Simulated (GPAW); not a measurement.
## Solvation calculation, with input and output: BNH6 (part 1 of 2)

The run: solvation calculation of BNH6. Method and program: PBEsol/dzp, scalar-relativistic datasets, continuum, electrostatics alone, water's cavity solvent DMSO (GPAW 26.7.0).

The geometry comes from this level: PBE0-D4/def2-TZVP. Figures and captions count atoms from 1; the log counts them from 0 in places.

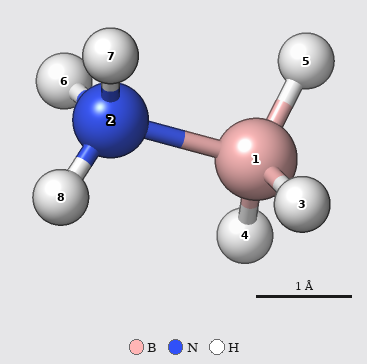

The structure as given in the input (ball-and-stick view, seen at a tilt; atoms are numbered from 1 in the order of the input). Bond lengths as drawn: B–H 1.21 Å, B–N 1.64 Å and H–N 1.01 Å.

Input (run.py):
```python
import numpy as np
from ase.io import read
from ase.units import Debye, kcal, mol
from gpaw import GPAW, setup_paths
from gpaw.atom.configurations import parameters
from gpaw.atom.generator import Generator
from gpaw.solvation import EffectivePotentialCavity, GradientSurface, LinearDielectric, Power12Potential, SolvationGPAW

molecule = read('BH6N.xyz')
molecule.center(vacuum=4.0)

for symbol in ['B', 'H', 'N']:
    Generator(symbol, xcname='PBEsol', scalarrel=True, nofiles=True, txt=None).run(**parameters[symbol])
setup_paths.insert(0, '.')

gpaw_calc = GPAW(mode='lcao',
                 basis='dzp',
                 h=0.22,
                 xc='PBEsol',
                 maxiter=120,
                 legacy_gpaw=True,
                 txt='-')
molecule.calc = gpaw_calc
e_gas = molecule.get_potential_energy()
mu_gas = np.linalg.norm(molecule.get_dipole_moment()) / Debye

# Dielectric constant of DMSO; cavity of the water model, electrostatics alone
solvent = dict(cavity=EffectivePotentialCavity(effective_potential=Power12Potential(atomic_radii={'H': 1.09}, u0=0.18),
                                               temperature=298.15, surface_calculator=GradientSurface()),
               dielectric=LinearDielectric(epsinf=46.7),
               interactions=[])
gpaw_calc = SolvationGPAW(mode='lcao',
                          basis='dzp',
                          h=0.22,
                          xc='PBEsol',
                          maxiter=120,
                          txt='-',
                          **solvent)
molecule.calc = gpaw_calc
e_sol = molecule.get_potential_energy()
mu_sol = np.linalg.norm(molecule.get_dipole_moment()) / Debye
dg = (e_sol - e_gas) / (kcal / mol)
print(f'Electrostatic solvation energy{dg:.2f} kcal/mol')
print(f'Dipole {mu_gas:.3f} D in gas, {mu_sol:.3f} D in solution')
```

File BH6N.xyz:
```
8

B     -0.191300     0.250800    -0.775400
N      0.206500    -0.255100     0.731700
H     -0.078200    -0.728400    -1.481000
H     -1.332600     0.649700    -0.687200
H      0.604400     1.126600    -1.038400
H      0.140800     0.507000     1.398700
H      1.156600    -0.611300     0.755300
H     -0.414000    -0.996500     1.040500
```

Hardware: 1 thread of Intel Xeon (Granite Rapids), 12 GiB of memory available, shared host.

Run as:
```bash
python3 -u run.py | tee run.out
```

Log:
```
___ ___ ___ _ _ _
 |   |   |_  | | | |
 | | | | | . | | | |
 |__ |  _|___|_____|  26.7.0
 |___|_|

units:  Angstrom and eV
cores:  1
OpenMP: False

Versions:
  Python: 3.12.14
  ASE:    3.29.0
  Numpy:  2.5.5
  Scipy:  1.18.1
  Libxc:  7.0.0

        _gpaw.cpython-312-x86_64-linux-gnu.so

Input parameters:
  basis: dzp
  h: 0.22
  maxiter: 120
  mode: lcao
  xc: PBEsol

System changes: positions, numbers, cell, pbc, initial_charges, initial_magmoms

Initialize ...

species:
  B:
    name:    Boron
    Z:       5.0
    valence: 3
    core:    2
    charge:  0.0  # [|e|]
    file:    B.PBEsol
    compensation charges:
      type: gauss
      rc: 0.20  # [Å]
      lmax: 2
    cutoffs:
      filter: 1.14  # [Å]
      core: 1.42  # [Å]
    projectors
    | kind |    occ | energy [eV] | rcut [Å] |
    |------|--------|-------------|----------|
    |   2s |  2.000 |      -9.361 |    0.635 |
    |   2p |  1.000 |      -3.555 |    0.635 |
    |    s |        |      17.850 |    0.635 |
    |    p |        |      23.657 |    0.635 |
    |    d |        |       0.000 |    0.635 |

    LCAO basis set for B:
      Name: dzp
      File: B.dzp.basis.gz
      Number of radial functions: 5
      Number of spherical harmonics: 13
        l=0, rc=6.6719 Bohr: 2s-sz confined orbital
        l=1, rc=8.2188 Bohr: 2p-sz confined orbital
        l=0, rc=3.7500 Bohr: 2s-dz split-valence wave
        l=1, rc=4.6094 Bohr: 2p-dz split-valence wave
        l=2, rc=8.2188 Bohr: d-type Gaussian polarization
      Number of RI-basis functions 0

  N:
    name:    Nitrogen
    Z:       7.0
    valence: 5
    core:    2
    charge:  0.0  # [|e|]
    file:    N.PBEsol
    compensation charges:
      type: gauss
      rc: 0.18  # [Å]
      lmax: 2
    cutoffs:
      filter: 1.11  # [Å]
      core: 0.96  # [Å]
    projectors
    | kind |    occ | energy [eV] | rcut [Å] |
    |------|--------|-------------|----------|
    |   2s |  2.000 |     -18.455 |    0.603 |
    |   2p |  3.000 |      -7.035 |    0.529 |
    |    s |        |       8.756 |    0.603 |
    |    p |        |      20.177 |    0.529 |
    |    d |        |       0.000 |    0.577 |

    LCAO basis set for N:
      Name: dzp
      File: N.dzp.basis.gz
      Number of radial functions: 5
      Number of spherical harmonics: 13
        l=0, rc=4.8594 Bohr: 2s-sz confined orbital
        l=1, rc=6.0625 Bohr: 2p-sz confined orbital
        l=0, rc=2.6094 Bohr: 2s-dz split-valence wave
        l=1, rc=3.2656 Bohr: 2p-dz split-valence wave
        l=2, rc=6.0625 Bohr: d-type Gaussian polarization
      Number of RI-basis functions 0

  H:
    name:    Hydrogen
    Z:       1.0
    valence: 1
    core:    0
    charge:  0.0  # [|e|]
    file:    H.PBEsol
    compensation charges:
      type: gauss
      rc: 0.15  # [Å]
      lmax: 2
    cutoffs:
      filter: 0.85  # [Å]
      core: 0.53  # [Å]
    projectors
    | kind |    occ | energy [eV] | rcut [Å] |
    |------|--------|-------------|----------|
    |   1s |  1.000 |      -6.334 |    0.476 |
    |    s |        |      20.878 |    0.476 |
    |    p |        |       0.000 |    0.476 |

    LCAO basis set for H:
      Name: dzp
      File: H.dzp.basis.gz
      Number of radial functions: 3
      Number of spherical harmonics: 5
        l=0, rc=6.4219 Bohr: 1s-sz confined orbital
        l=0, rc=3.6094 Bohr: 1s-dz split-valence wave
        l=1, rc=6.4219 Bohr: p-type Gaussian polarization
      Number of RI-basis functions 0

Reference energy: -2215.293912  # eV

Spin-paired calculation

Convergence criteria:
 Maximum [total energy] change in last 3 cyles: 0.0005 eV / valence electron
 Maximum integral of absolute [dens]ity change: 0.0001 electrons / valence electron
 Maximum integral of absolute [eigenst]ate change: 4e-08 eV^2 / valence electron
 Maximum number of scf [iter]ations: 120
 (Square brackets indicate name in SCF output, whereas a 'c' in
 the SCF output indicates the quantity has converged.)

Symmetries present (total): 1

  ( 1  0  0)
  ( 0  1  0)
  ( 0  0  1)

1 k-point (Gamma)
1 k-point in the irreducible part of the Brillouin zone
       k-points in crystal coordinates                weights
   0:     0.00000000    0.00000000    0.00000000          1/1

Wave functions: LCAO
  Diagonalizer: Serial LAPACK
  Atomic Correction: dense with blas
  Data-type: float

Occupation numbers: # Zero width

Eigensolver
   LCAO using direct dense diagonalizer

Densities:
  Coarse grid: 48*48*48 grid
  Fine grid: 96*96*96 grid
  Total Charge: 0.000000

Density mixing:
  Method: separate
  Backend: msr1
  Linear mixing parameter: 0.05
  old densities: 10
  Width of damping distribution: 1.1
  Damping of long wavelength oscillations: 1  # (no daming)

Hamiltonian:
  XC and Coulomb potentials evaluated on a 96*96*96 grid
  Using the PBEsol Exchange-Correlation functional
  Interpolation: tri-quintic (5. degree polynomial)
  Poisson solver: FastPoissonSolver using
    Stencil: 6*3+1=19 point O(h^6) finite-difference Laplacian
    FFT axes: []
    FST axes: [np.int64(0), np.int64(1), np.int64(2)]

XC parameters: PBEsol with 2 nearest neighbor stencil

Memory estimate:
  Process memory now: 207.22 MiB
  Calculator: 59.36 MiB
    Density: 39.04 MiB
      Arrays: 21.21 MiB
      Localized functions: 1.99 MiB
      Mixer: 15.84 MiB
    Hamiltonian: 14.03 MiB
      Arrays: 13.87 MiB
      XC: 0.00 MiB
      Poisson: 0.00 MiB
      vbar: 0.16 MiB
    Wavefunctions: 6.29 MiB
      C [qnM]: 0.01 MiB
      S, T [2 x qmm]: 0.05 MiB
      P [aqMi]: 0.00 MiB
      BasisFunctions: 6.23 MiB
      Eigensolver: 0.00 MiB

Total number of cores used: 1

Number of atoms: 8
Number of atomic orbitals: 56
Number of bands in calculation: 13
Number of valence electrons: 14
Bands to converge: occupied

... initialized

Initializing position-dependent things.

Density initialized from atomic densities
       .-------------------------.
      /|                         |
     / |                         |
    /  |                         |
   /   |                         |
  /    |                         |
 *     |                         |
 |     |                         |
 |     |          H              |
 |     |        H N H            |
 |     |      H  B H             |
 |     |                         |
 |     |         H               |
 |     .-------------------------.
 |    /                         /
 |   /                         /
 |  /                         /
 | /                         /
 |/                         /
 *-------------------------*

Atomic positions and initial magnetic moments

Positions:
   0 B      5.141300    5.247300    4.705600    ( 0.0000,  0.0000,  0.0000)
   1 N      5.539100    4.741400    6.212700    ( 0.0000,  0.0000,  0.0000)
   2 H      5.254400    4.268100    4.000000    ( 0.0000,  0.0000,  0.0000)
   3 H      4.000000    5.646200    4.793800    ( 0.0000,  0.0000,  0.0000)
   4 H      5.937000    6.123100    4.442600    ( 0.0000,  0.0000,  0.0000)
   5 H      5.473400    5.503500    6.879700    ( 0.0000,  0.0000,  0.0000)
   6 H      6.489200    4.385200    6.236300    ( 0.0000,  0.0000,  0.0000)
   7 H      4.918600    4.000000    6.521500    ( 0.0000,  0.0000,  0.0000)

Unit cell:
           periodic     x           y           z      points  spacing
  1. axis:    no    10.489200    0.000000    0.000000    48     0.2185
  2. axis:    no     0.000000   10.123100    0.000000    48     0.2109
  3. axis:    no     0.000000    0.000000   10.879700    48     0.2267

  Lengths:  10.489200  10.123100  10.879700
  Angles:   90.000000  90.000000  90.000000

Effective grid spacing dv^(1/3) = 0.2186

iter:   1 00:00:01   -39.044086        c
iter:   2 00:00:01   -38.551548        c -0.63
iter:   3 00:00:01   -36.025211        c -0.67
iter:   4 00:00:02   -35.996318        c -1.32
iter:   5 00:00:02   -35.995042        c -1.75
iter:   6 00:00:02   -35.994634c       c -2.29
iter:   7 00:00:03   -35.994590c       c -3.01
iter:   8 00:00:03   -35.994587c       c -3.43
iter:   9 00:00:03   -35.994587c       c -3.99
iter:  10 00:00:03   -35.994587c       c -4.55c

Converged after 10 iterations.

Dipole moment: (0.281283, -0.358064, 1.064350) |e|*Ang

Energy contributions relative to reference atoms: (reference = -2215.293912)

Kinetic:        +31.350802
Potential:      -34.678005
External:        +0.000000
XC:             -33.373265
Entropy (-ST):   +0.000000
Local:           +0.705880
SIC:             +0.000000
--------------------------
Free energy:    -35.994587
Extrapolated:   -35.994587

 Band  Eigenvalues  Occupancy
    0    -23.72145    2.00000
    1    -13.58136    2.00000
    2    -13.57585    2.00000
    3    -12.42655    2.00000
    4     -8.36953    2.00000
    5     -6.21775    2.00000
    6     -6.21675    2.00000
    7      0.35350    0.00000
    8      2.47306    0.00000
    9      2.47718    0.00000
   10      4.09066    0.00000
   11      4.74740    0.00000
   12      5.36540    0.00000

Fermi level: -2.93163

Gap: 6.570 eV
Transition (v -> c):
  (s=0, k=0, n=6, [0.00, 0.00, 0.00]) -> (s=0, k=0, n=7, [0.00, 0.00, 0.00])
No difference between direct/indirect transitions

  ___ ___ ___ _ _ _
 |   |   |_  | | | |
 | | | | | . | | | |
 |__ |  _|___|_____|  26.7.0
 |___|_|

units:  Angstrom and eV
cores:  1
OpenMP: False

Versions:
  Python: 3.12.14
  ASE:    3.29.0
  Numpy:  2.5.5
  Scipy:  1.18.1
  Libxc:  7.0.0

        _gpaw.cpython-312-x86_64-linux-gnu.so

Input parameters:
  basis: dzp
  h: 0.22
  maxiter: 120
  mode: lcao
  xc: PBEsol

Implicit solvation parameters:
Cavity:  EffectivePotentialCavity
  Surface Calculator: GradientSurface with 3 nn
  Volume Calculator: None
  EffectivePotentialCavity
    Potential: Power12Potential
      u0: 0.18eV
      pbc_cutoff: 1e-06
      tiny: 1e-10
    temperature: 298.15K
Dielectric:
  Type: LinearDielectric
  Solvent dielectric constant: 46.7

Timing:                              incl.     excl.
```

The GPAW run behind this (8 atoms in its input) needed 17 s of wall time on one thread of Intel Xeon 6975P-C (Granite Rapids). The machine was shared with other jobs.
